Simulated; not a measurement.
**Geometry relaxation, with input and output: TiH₂ClOF₃**

System: TiH₂ClOF₃.
Method: RKS B3LYP/def2-SVP.

The input holds or restrains some coordinates. It belongs to a series of runs on one base structure; here: pulled along the bonds that form and break, towards end B.

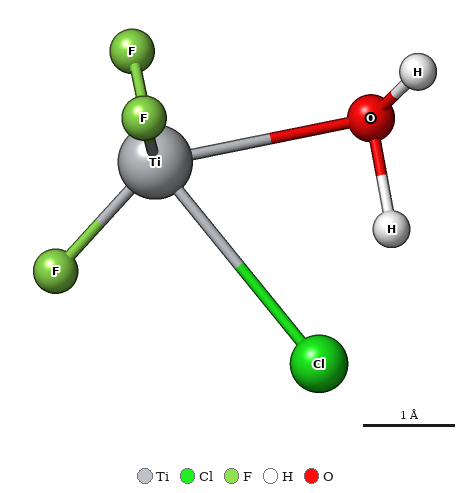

**Figure 1.** The structure as given in the input (ball-and-stick view, seen on its broad side). Sticks mark near contacts. Bond lengths as drawn: Cl–Ti 2.88 Å, F–Ti 1.69 Å, H–O 0.96 to 1.27 Å and O–Ti 2.46 Å.

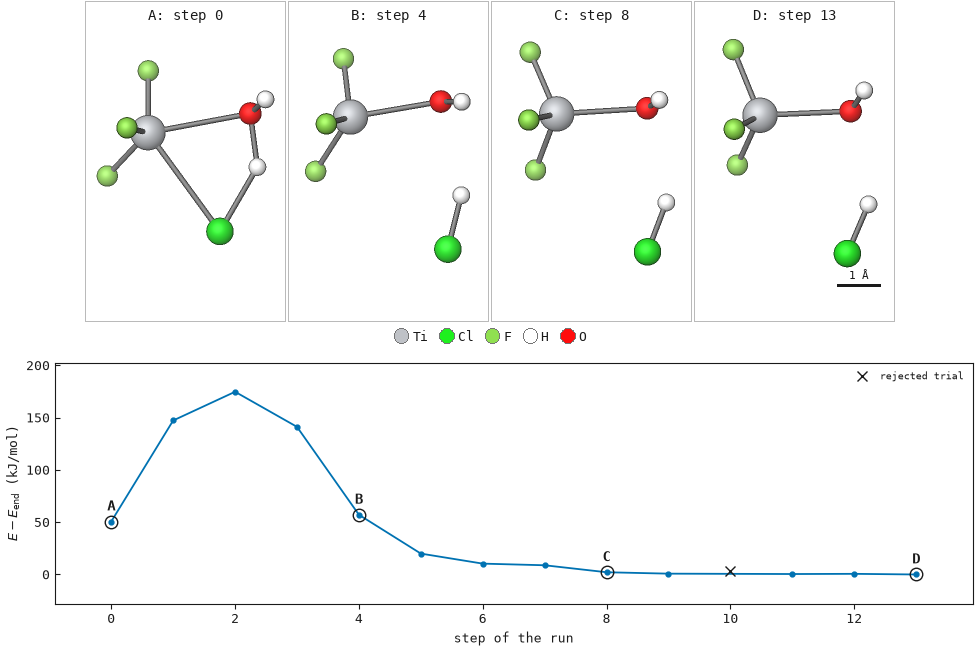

**Figure 2.** Frames of the restrained relaxation (ball-and-stick view, seen at a tilt) above the curves, on which the letters mark them (the first geometry is step 0 here and step 1 in the log).

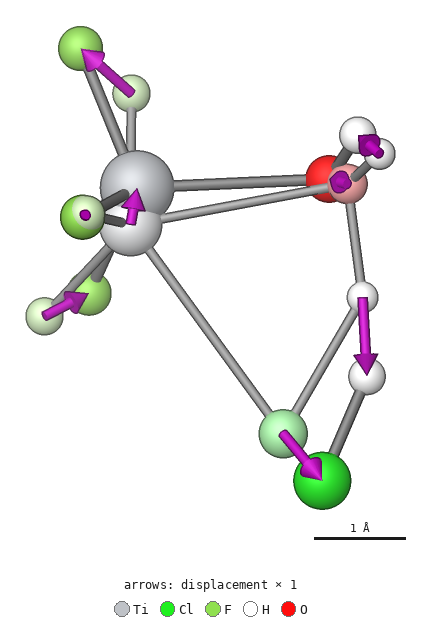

**Figure 3.** Start (faint) and end (solid) with the displacements as pink arrows, at true length (ball-and-stick view, seen at a tilt). The two geometries are laid on each other by the best rigid fit. Over 13 geometry steps the energy falls by 50.7 kJ/mol. Largest force component: 3.9 eV/Å at the start, 2.8 eV/Å at the end. The line search rejected the trial step at point 10 (counted from 0) and went back. The largest move after the best rigid fit is that of H6, 0.88 Å. By element the largest moves are H 0.88 Å, Cl 0.84 Å, F 0.84 Å, Ti 0.42 Å, O 0.34 Å. Distances before and after: Ti1–Cl2 2.882 → 3.919 Å, H6–O7 1.269 → 2.260 Å, Cl2–H6 1.754 → 1.314 Å, Ti1–O7 2.462 → 2.133 Å. New bonds form: Cl2–H6 (1.75 → 1.31 Å). Bonds break: Ti1–Cl2 (2.88 → 3.92 Å). Among the angles that change: F3–Ti1–O7 136.0° → 110.0°, F5–Ti1–O7 83.6° → 108.9°, F4–Ti1–O7 100.3° → 110.8°. (Atoms are counted from 1 in the order of the input.)

The input and output of the run follow.

**The input**
```yaml
crystal:
  periodic: [false, false, false]
  atoms:
    - { symbol: Ti, position_ang: [-0.7352, -0.5161, -0.5102] }
    - { symbol: Cl, position_ang: [2.0805, -0.8913, -0.0258] }
    - { symbol: F, position_ang: [-0.4385, -1.4927, -1.8584] }
    - { symbol: F, position_ang: [-1.3505, -1.3436, 0.8332] }
    - { symbol: F, position_ang: [-1.7236, 0.7129, -1.1242] }
    - { symbol: H, position_ang: [1.4771, 0.661, 0.5239] }
    - { symbol: O, position_ang: [0.4143, 1.3495, 0.6121] }
    - { symbol: H, position_ang: [0.276, 1.5202, 1.5494] }
basis:
  gaussian: { orbitals: def2-SVP }
hamiltonian:
  xc: b3lyp
relax:
  f_tol: 0.15
  max_steps: 25
  restrain:
    - { distance: [0, 6], at: 2.26, k: 30.0 }
    - { distance: [5, 1], at: 1.33, k: 30.0 }
    - { distance: [0, 1], at: 3.92, k: 30.0 }
    - { distance: [5, 6], at: 2.27, k: 30.0 }
```

Launched with:
```bash
dft run input.yaml --threads 2 --pin off --max-ram 3072MiB --backend cpu --events-out ev --progress --plain --runs-dir out
```

**Log**
```
The last accepted step is kept in [file] (removed where the run ends without a failure and the disk answers)
Engine: dft, aarch64-unknown-linux-gnu
Functional definition: B3LYP
  parameter a0 = 0.2
  parameter ax = 0.72
  parameter ac = 0.81
  exchange = (1 - a0 - ax)*slater_x + ax*b88_x + a0*exact_x
  correlation = (1 - ac)*vwn_rpa_c + ac*lyp_c
1234 factors; integrals over basis functions are off by at most 2.9e-4 eV
mean field evaluation 1: about -45847.4397 eV, gradient 8.3e1 eV
mean field evaluation 2: about -45377.9570 eV, gradient 4.4e2 eV
mean field evaluation 4: about -45857.5325 eV, gradient 3.2e1 eV
mean field evaluation 8: about -45860.1887 eV, gradient 3.2e-1 eV
mean field evaluation 16: about -45860.2269 eV, gradient 4.1e-4 eV
mean field -45860.22690362 eV, -1685.3322535297 hartree, gradient 3.6e-5 eV, S^2 0.000000; 0 other end points of the search recorded, 0 dependent functions left out
the calculation of the forces begins
reference -45860.22725816 eV, -1685.3322665589 hartree; 38, 38 occupied and 77, 77 virtual orbitals, 1234 factors
relax step   1: F+E_penalty+E_count = -45860.22690362 eV  Δ(F+E_penalty+E_count) = +0.000e0 eV  max|allowed force component| = 3.932e0 eV/Å  E_restraint = 34.49892013 eV  max|allowed force component, restraints' pulls added| = 2.694e1 eV/Å  Δτ_max = 0.0000 Å  (31 SCF iters, accepted)
  distance Ti 0 - O 6 = 2.4620 Å
  distance H 5 - Cl 1 = 1.7538 Å
  distance Ti 0 - Cl 1 = 2.8816 Å
  distance H 5 - O 6 = 1.2694 Å
these checks for a lower state are left out or cut short: starts, cluster_reference, orbital_swaps, neighbouring_geometries, increment
1234 factors; integrals over basis functions are off by at most 3.1e-4 eV
mean field -45859.22552361 eV, -1685.2954534932 hartree, gradient 2.7e-5 eV, S^2 0.000000; 0 other end points of the search recorded, 0 dependent functions left out
[... from here on the field's lines of each further geometry are left out, up to the last ...]
relax step   2: F+E_penalty+E_count = -45859.22552361 eV  Δ(F+E_penalty+E_count) = +1.001e0 eV  max|allowed force component| = 5.313e0 eV/Å  E_restraint = 17.26866456 eV  max|allowed force component, restraints' pulls added| = 2.058e1 eV/Å  Δτ_max = 0.1949 Å  (41 SCF iters, accepted)
relax step   3: F+E_penalty+E_count = -45858.94088302 eV  Δ(F+E_penalty+E_count) = +2.846e-1 eV  max|allowed force component| = 6.128e0 eV/Å  E_restraint = 6.53812797 eV  max|allowed force component, restraints' pulls added| = 1.218e1 eV/Å  Δτ_max = 0.1949 Å  (44 SCF iters, accepted)
relax step   4: F+E_penalty+E_count = -45859.28865011 eV  Δ(F+E_penalty+E_count) = -3.478e-1 eV  max|allowed force component| = 5.345e0 eV/Å  E_restraint = 1.10764692 eV  max|allowed force component, restraints' pulls added| = 6.763e0 eV/Å  Δτ_max = 0.1901 Å  (45 SCF iters, accepted)
relax step   5: F+E_penalty+E_count = -45860.16003547 eV  Δ(F+E_penalty+E_count) = -8.714e-1 eV  max|allowed force component| = 2.851e0 eV/Å  E_restraint = 0.18051865 eV  max|allowed force component, restraints' pulls added| = 1.600e0 eV/Å  Δτ_max = 0.1904 Å  (43 SCF iters, accepted)
relax step   6: F+E_penalty+E_count = -45860.54488596 eV  Δ(F+E_penalty+E_count) = -3.849e-1 eV  max|allowed force component| = 2.955e0 eV/Å  E_restraint = 0.23001260 eV  max|allowed force component, restraints' pulls added| = 7.008e-1 eV/Å  Δτ_max = 0.1983 Å  (41 SCF iters, accepted)
relax step   7: F+E_penalty+E_count = -45860.64439689 eV  Δ(F+E_penalty+E_count) = -9.951e-2 eV  max|allowed force component| = 2.964e0 eV/Å  E_restraint = 0.24564250 eV  max|allowed force component, restraints' pulls added| = 8.673e-1 eV/Å  Δτ_max = 0.2000 Å  (35 SCF iters, accepted)
relax step   8: F+E_penalty+E_count = -45860.66060772 eV  Δ(F+E_penalty+E_count) = -1.621e-2 eV  max|allowed force component| = 2.806e0 eV/Å  E_restraint = 0.23798533 eV  max|allowed force component, restraints' pulls added| = 1.740e0 eV/Å  Δτ_max = 0.1923 Å  (35 SCF iters, accepted)
relax step   9: F+E_penalty+E_count = -45860.72982848 eV  Δ(F+E_penalty+E_count) = -6.922e-2 eV  max|allowed force component| = 2.828e0 eV/Å  E_restraint = 0.24153160 eV  max|allowed force component, restraints' pulls added| = 3.863e-1 eV/Å  Δτ_max = 0.1998 Å  (41 SCF iters, accepted)
relax step  10: F+E_penalty+E_count = -45860.74379346 eV  Δ(F+E_penalty+E_count) = -1.396e-2 eV  max|allowed force component| = 2.848e0 eV/Å  E_restraint = 0.24506239 eV  max|allowed force component, restraints' pulls added| = 7.570e-2 eV/Å  Δτ_max = 0.1437 Å  (35 SCF iters, accepted)
relax step  11: F+E_penalty+E_count = -45860.71855916 eV  Δ(F+E_penalty+E_count) = +2.523e-2 eV  max|allowed force component| = 2.628e0 eV/Å  E_restraint = 0.24221915 eV  max|allowed force component, restraints' pulls added| = 1.256e0 eV/Å  Δτ_max = 0.1952 Å  (41 SCF iters, rejected (line search))
relax step  12: F+E_penalty+E_count = -45860.74746216 eV  Δ(F+E_penalty+E_count) = -3.669e-3 eV  max|allowed force component| = 2.825e0 eV/Å  E_restraint = 0.24576333 eV  max|allowed force component, restraints' pulls added| = 1.542e-1 eV/Å  Δτ_max = 0.0630 Å  (34 SCF iters, accepted)
relax step  13: F+E_penalty+E_count = -45860.74559870 eV  Δ(F+E_penalty+E_count) = +1.863e-3 eV  max|allowed force component| = 2.786e0 eV/Å  E_restraint = 0.24371287 eV  max|allowed force component, restraints' pulls added| = 3.794e-1 eV/Å  Δτ_max = 0.0975 Å  (35 SCF iters, accepted)
the calculation of the forces begins
reference -45860.75235497 eV, -1685.3515635107 hartree; 38, 38 occupied and 77, 77 virtual orbitals, 1236 factors
relax step  14: F+E_penalty+E_count = -45860.75199629 eV  Δ(F+E_penalty+E_count) = -6.398e-3 eV  max|allowed force component| = 2.829e0 eV/Å  E_restraint = 0.24663264 eV  max|allowed force component, restraints' pulls added| = 1.132e-1 eV/Å  Δτ_max = 0.0251 Å  (36 SCF iters, accepted)
  distance Ti 0 - O 6 = 2.1332 Å
  distance H 5 - Cl 1 = 1.3138 Å
  distance Ti 0 - Cl 1 = 3.9188 Å
  distance H 5 - O 6 = 2.2604 Å
1236 factors; integrals over basis functions are off by at most 2.7e-4 eV
mean field evaluation 128: about -45860.7191 eV, gradient 1.5e-1 eV
mean field -45860.75199629 eV, -1685.3515503295 hartree, gradient 2.3e-5 eV, S^2 0.000000; 1 other end points of the search recorded, 0 dependent functions left out
the calculation of the forces begins
reference -45860.75235497 eV, -1685.3515635107 hartree; 38, 38 occupied and 77, 77 virtual orbitals, 1236 factors
Total energy: -45860.75235497 eV, -1685.3515635107 hartree
Atom 0 at    -0.996870    -0.192691    -0.467653 Å, force     2.260430     2.716983     1.368173 eV/Å
Atom 1 at     2.697112    -1.079887     0.493691 Å, force    -0.246840     0.454473    -0.011859 eV/Å
Atom 2 at    -0.287254    -0.879285    -1.881601 Å, force    -0.013788     0.008667     0.036652 eV/Å
Atom 3 at    -1.328652    -1.390861     0.730736 Å, force     0.008479     0.010949    -0.026264 eV/Å
Atom 4 at    -2.517541     0.508010    -0.902497 Å, force     0.055575    -0.026770     0.029524 eV/Å
Atom 5 at     2.168656     0.122966     0.490339 Å, force    -0.003326    -0.318654    -0.016011 eV/Å
Atom 6 at     0.268581     1.334916     0.316863 Å, force    -2.094959    -2.829010    -1.267024 eV/Å
Atom 7 at    -0.003932     1.576733     1.220121 Å, force     0.034429    -0.016637    -0.113191 eV/Å
Dipole moment:    -0.331526     0.206662     0.201247 e Å
```

**Trajectory as extended XYZ (Å, eV, eV/Å), 14 frames, from step=1 to step=14**
```
8
Properties=species:S:1:pos:R:3:forces:R:3 step=1 energy=-45860.22690
Ti   -0.7352   -0.5161   -0.5102    3.9324   1.8483   1.5186
Cl    2.0805   -0.8913   -0.0258   -1.3119   0.5755  -0.0822
F    -0.4385   -1.4927   -1.8584   -0.1730  -0.8335  -0.8674
F    -1.3505   -1.3436    0.8332   -0.7697  -0.6144   0.6780
F    -1.7236    0.7129   -1.1242   -0.9748   0.6124  -0.3599
H     1.4771    0.6610    0.5239   -2.5666   1.1269   0.0841
O     0.4143    1.3495    0.6121    2.0037  -2.6146  -1.3420
H     0.2760    1.5202    1.5494   -0.1402  -0.1006   0.3707
8
Properties=species:S:1:pos:R:3:forces:R:3 step=2 energy=-45859.22552
Ti   -0.8552   -0.4711   -0.5151    5.3127   0.3294   1.9144
Cl    2.2621   -0.8521    0.0332   -1.3752   1.6196   0.4030
F    -0.4451   -1.4863   -1.8518   -0.2260  -0.0351   0.0333
F    -1.3640   -1.3470    0.8426   -0.9047  -0.5947   0.7212
F    -1.7590    0.7438   -1.1396   -2.5118   2.0946  -1.2974
H     1.5991    0.5301    0.4891   -0.8932  -0.6841  -0.5505
O     0.2917    1.3614    0.5912    0.9427  -2.3988  -1.1279
H     0.2706    1.5211    1.5504   -0.3446  -0.3309  -0.0962
8
Properties=species:S:1:pos:R:3:forces:R:3 step=3 energy=-45858.94088
Ti   -0.9435   -0.4282   -0.5087    6.1275  -0.7580   2.2076
Cl    2.3987   -0.8183    0.0793   -1.1349   1.7090   0.5271
F    -0.4485   -1.4782   -1.8414   -0.3275   0.6331   0.7640
F    -1.3751   -1.3526    0.8504   -0.9667  -0.5560   0.7370
F    -1.7956    0.7739   -1.1585   -3.4775   3.1287  -2.0531
H     1.7478    0.4066    0.4640    0.2347  -1.3561  -0.6630
O     0.1510    1.3821    0.5698   -0.0149  -2.1728  -0.6288
H     0.2653    1.5146    1.5451   -0.4407  -0.6278  -0.8907
8
Properties=species:S:1:pos:R:3:forces:R:3 step=4 energy=-45859.28865
Ti   -1.0159   -0.3758   -0.4878    5.3453   0.1018   1.9013
Cl    2.5798   -0.7932    0.1314   -0.4938   0.6036   0.1950
F    -0.4563   -1.4512   -1.8096   -0.4166   1.0587   1.2195
F    -1.4015   -1.3609    0.8626   -0.8377  -0.2662   0.3558
F    -1.8724    0.8244   -1.1998   -2.7892   2.0066  -1.6409
H     1.8959    0.3043    0.4470    0.1066  -0.4271  -0.2728
O     0.0181    1.3651    0.5485   -0.4325  -2.3613  -0.6859
H     0.2523    1.4871    1.5078   -0.4821  -0.7160  -1.0718
8
Properties=species:S:1:pos:R:3:forces:R:3 step=5 energy=-45860.16004
Ti   -1.0272   -0.2961   -0.4467    2.7089   2.3998   1.4726
Cl    2.7615   -0.7754    0.1853   -0.2509   0.1989   0.0723
F    -0.4554   -1.3686   -1.7141    0.0207   0.6332   0.6337
F    -1.4822   -1.3561    0.8514   -0.4474   0.2956  -0.2180
F    -2.0384    0.8141   -1.2776   -0.8021  -0.2596  -0.0600
H     2.0004    0.2597    0.4230   -0.0070  -0.0408  -0.1264
O     0.0206    1.3414    0.5073   -0.8903  -2.8508  -1.0455
H     0.2208    1.3810    1.4716   -0.3319  -0.3761  -0.7286
8
Properties=species:S:1:pos:R:3:forces:R:3 step=6 energy=-45860.54489
Ti   -1.0337   -0.2249   -0.4248    1.9109   2.6705   1.1582
Cl    2.7919   -0.8219    0.1963   -0.3171   0.3931   0.1012
F    -0.3496   -1.2683   -1.6339    0.0975   0.4001   0.3133
F    -1.5560   -1.3029    0.8301   -0.2454   0.3469  -0.2010
F    -2.2058    0.7135   -1.3116    0.0506  -0.5083   0.4679
H     2.0757    0.2632    0.3829    0.0944  -0.2479  -0.1281
O     0.0966    1.3424    0.4901   -1.3997  -2.9545  -1.0107
H     0.1811    1.2989    1.4710   -0.1911  -0.0999  -0.7008
8
Properties=species:S:1:pos:R:3:forces:R:3 step=7 energy=-45860.64440
Ti   -1.0122   -0.1986   -0.3986    1.8882   2.7086   1.2375
Cl    2.8011   -0.8958    0.2188   -0.5574   0.7526  -0.0312
F    -0.2011   -1.1773   -1.5747    0.0304   0.2627   0.1987
F    -1.5982   -1.2723    0.8247   -0.1592   0.2063  -0.1042
F    -2.2398    0.6530   -1.2907    0.0984  -0.3419   0.3553
H     2.0613    0.2085    0.1910    0.3657  -0.5700   0.1271
O     0.1308    1.3486    0.5212   -1.7287  -2.9641  -0.9159
H     0.0580    1.3337    1.5082    0.0626  -0.0541  -0.8673
8
Properties=species:S:1:pos:R:3:forces:R:3 step=8 energy=-45860.66061
Ti   -1.0550   -0.1842   -0.4097    2.3734   2.5153   1.2117
Cl    2.7458   -0.9292    0.1961   -0.5265   1.2447   0.1431
F    -0.1665   -1.1227   -1.5610   -0.1489   0.1977   0.1586
F    -1.6506   -1.2434    0.8165   -0.1082   0.0865  -0.0152
F    -2.3414    0.5850   -1.2832    0.0753  -0.1213   0.2131
H     2.1944    0.2967    0.2982    0.3224  -1.1541  -0.1127
O     0.1703    1.3215    0.4802   -2.0141  -2.8059  -0.9300
H     0.1031    1.2762    1.4629    0.0266   0.0370  -0.6685
8
Properties=species:S:1:pos:R:3:forces:R:3 step=9 energy=-45860.72983
Ti   -1.0291   -0.1866   -0.4400    2.1548   2.7243   1.5335
Cl    2.7244   -0.9583    0.3926   -0.2232   0.4477  -0.0347
F    -0.2045   -1.0210   -1.7019    0.0206   0.0006  -0.0412
F    -1.5488   -1.2872    0.7824    0.0027  -0.0035   0.0048
F    -2.4351    0.5505   -1.1261    0.0364  -0.0202   0.0362
H     2.1774    0.2327    0.3011    0.0003  -0.3416   0.0578
O     0.2031    1.3317    0.4156   -1.9450  -2.8276  -1.9085
H     0.1127    1.3381    1.3761   -0.0465   0.0204   0.3521
8
Properties=species:S:1:pos:R:3:forces:R:3 step=10 energy=-45860.74379
Ti   -1.0160   -0.1911   -0.4504    2.2844   2.7317   1.4056
Cl    2.7112   -1.0195    0.4383   -0.2316   0.4342  -0.0173
F    -0.2399   -0.9473   -1.7914   -0.0010   0.0037   0.0123
F    -1.4457   -1.3413    0.7614   -0.0006  -0.0163   0.0155
F    -2.4793    0.5241   -1.0261   -0.0227   0.0050   0.0235
H     2.1710    0.1766    0.3942   -0.0093  -0.3121   0.0113
O     0.2296    1.3389    0.3615   -1.9945  -2.8475  -1.4251
H     0.0692    1.4594    1.3125   -0.0248   0.0013  -0.0258
8
Properties=species:S:1:pos:R:3:forces:R:3 step=11 energy=-45860.71856 accepted=F
Ti   -0.9965   -0.1961   -0.4620    2.1374   2.6281   1.1003
Cl    2.6946   -1.0988    0.5035   -0.2508   0.4643  -0.0216
F    -0.2814   -0.8586   -1.8961   -0.1451   0.1069   0.3241
F    -1.3221   -1.4070    0.7332    0.0536   0.1419  -0.1546
F    -2.5291    0.4973   -0.8977    0.2920  -0.1260   0.1188
H     2.1783    0.1090    0.4838    0.0012  -0.3240  -0.0030
O     0.2701    1.3396    0.3075   -2.4570  -2.5100  -0.1219
H    -0.0139    1.6144    1.2278    0.3687  -0.3812  -1.2422
8
Properties=species:S:1:pos:R:3:forces:R:3 step=12 energy=-45860.74746
Ti   -1.0070   -0.1891   -0.4603    2.2877   2.7164   1.4653
Cl    2.6961   -1.0467    0.4903   -0.2542   0.4921  -0.0509
F    -0.2612   -0.9135   -1.8340    0.0224  -0.0146  -0.0252
F    -1.3869   -1.3604    0.7491   -0.0009  -0.0036  -0.0070
F    -2.4983    0.5157   -0.9719   -0.0372   0.0139   0.0104
H     2.1717    0.1567    0.4044    0.0090  -0.3626   0.0452
O     0.2453    1.3404    0.3412   -2.0544  -2.8254  -1.2836
H     0.0404    1.4969    1.2812    0.0275  -0.0162  -0.1542
8
Properties=species:S:1:pos:R:3:forces:R:3 step=13 energy=-45860.74560
Ti   -0.9975   -0.1891   -0.4749    2.1613   2.6875   1.3501
Cl    2.6905   -1.0823    0.5059   -0.2923   0.5705  -0.0116
F    -0.2920   -0.8771   -1.8927   -0.0437   0.0370   0.0918
F    -1.3158   -1.3827    0.7344    0.0260   0.0584  -0.0864
F    -2.5294    0.5021   -0.8995    0.1640  -0.0672   0.0482
H     2.1680    0.1281    0.4976    0.0430  -0.4356  -0.0255
O     0.2652    1.3436    0.3038   -2.1519  -2.7856  -1.0004
H     0.0111    1.5574    1.2255    0.0936  -0.0650  -0.3663
8
Properties=species:S:1:pos:R:3:forces:R:3 step=14 energy=-45860.75200
Ti   -0.9969   -0.1927   -0.4677    2.2604   2.7170   1.3682
Cl    2.6971   -1.0799    0.4937   -0.2468   0.4545  -0.0119
F    -0.2873   -0.8793   -1.8816   -0.0138   0.0087   0.0367
F    -1.3287   -1.3909    0.7307    0.0085   0.0109  -0.0263
F    -2.5175    0.5080   -0.9025    0.0556  -0.0268   0.0295
H     2.1687    0.1230    0.4903   -0.0033  -0.3187  -0.0160
O     0.2686    1.3349    0.3169   -2.0950  -2.8290  -1.2670
H    -0.0039    1.5767    1.2201    0.0344  -0.0166  -0.1132
```

**Summary**

```csv
quantity,value
outcome,converged under the restraints of the input
total energy,−45860.7524 eV
mean-field energy,−45860.7524 eV
"largest force (length of the vector) at the end, held atoms and coordinates included",3.790 eV/Å
hardware,"2 threads of Arm Neoverse V2, 24 GiB of memory available, shared host"
wall time,62 s (CPU time 2 min)
peak memory,0.3 GiB
```
